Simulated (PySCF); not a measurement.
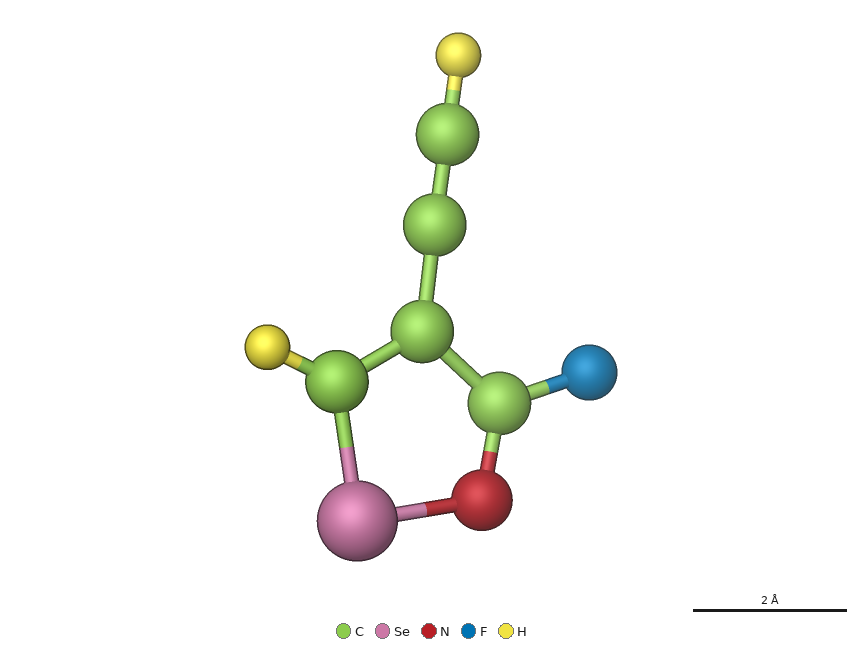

Rendered structure (ball-and-stick style). Every bond is drawn as one stick, whatever its order.

The geometry was computed by an optimisation with GFN2-xTB. No frequency run is at hand to confirm it as a minimum.

Which formula does it have?

C₅H₂FNSe, 10 atoms: 5 carbon, 2 hydrogen, 1 fluorine, 1 nitrogen and 1 selenium.

Does it have rings?

Independent rings (smallest set): 1 of 5 members, 1 of them aromatic.

How many sets of symmetry-equivalent atoms are there?

10: 1 C, 1 C, 1 C, 1 C, 1 Se, 1 N, 1 C, 1 F, 1 H, 1 H.

Give a SMILES string for it.

C#Cc1c[se]nc1F

Name functional groups in it.

Among them: alkyne, C–F bond.

More results for the same structure follow; atom numbers are the same in all pictures, views and colours differ.

Quadrupole coupling

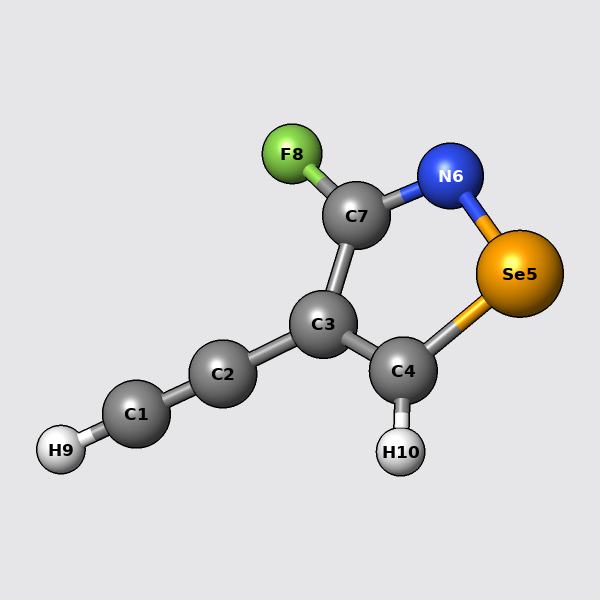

No frequency run is at hand to confirm it as a minimum. Electric field gradients from the ground-state density, B3LYP/pcJ-1 (pcSseg-1 on Se) (PySCF 2.14.0), non-relativistic apart from any core potentials.

Give the largest field-gradient component, the quadrupole coupling constant and the asymmetry for 14N at N6 (Q = 20.44 mb), 2H at H9 (Q = 2.86 mb), 2H at H10 (Q = 2.86 mb).

| atom | V_zz (a.u.) | e²qQ/h (MHz) | η |
| --- | --- | --- | --- |
| N6 | −0.830 | −3.98 | 0.53 |
| H9 | 0.383 | 0.257 | 0.01 |
| H10 | 0.327 | 0.220 | 0.07 |

Spin–spin coupling

No frequency run is at hand to confirm it as a minimum. Properties computed with B3LYP/pcJ-1 (pcSseg-1 on Se) indirect spin-spin coupling, non-relativistic, gas phase (PySCF 2.14.0). Isotopes: 13C, 19F, 1H, 15N.

Give the spin–spin coupling constants of these pairs, with the number of bonds between them: N6/C7, C7/F8, C3/N6, C3/F8, C4/N6, N6/F8, C2/F8, C4/F8, N6/H10.

```csv
pair,bonds apart,J (Hz)
"N6, C7",1,−6.8
"C7, F8",1,−337.9
"C3, N6",2,2.7
"C3, F8",2,35.2
"C4, N6",2,−3.2
"N6, F8",2,−43.7
"C2, F8",3,−5.1
"C4, F8",3,−4.8
"N6, H10",3,2.3
```

Density functionals are unreliable for couplings to fluorine, so those rows may be far off.

Electronic properties

No frequency run is at hand to confirm it as a minimum. Properties computed with B3LYP/pcJ-1 (pcSseg-1 on Se), gas phase (PySCF 2.14.0).

Estimate the HOMO–LUMO gap.

5.07 eV.

What is the HOMO energy (Kohn–Sham orbital)?

−6.99 eV.

What is the dipole moment?

3.24 D.

The geometry is semi-empirical. Around Se such bond lengths and angles can be off by a tenth of an ångström or more and by several degrees, and values that hang on the shape move with them.

Run time: the PySCF run behind this (10 atoms in its input) took 32 s on one thread (processor not recorded).
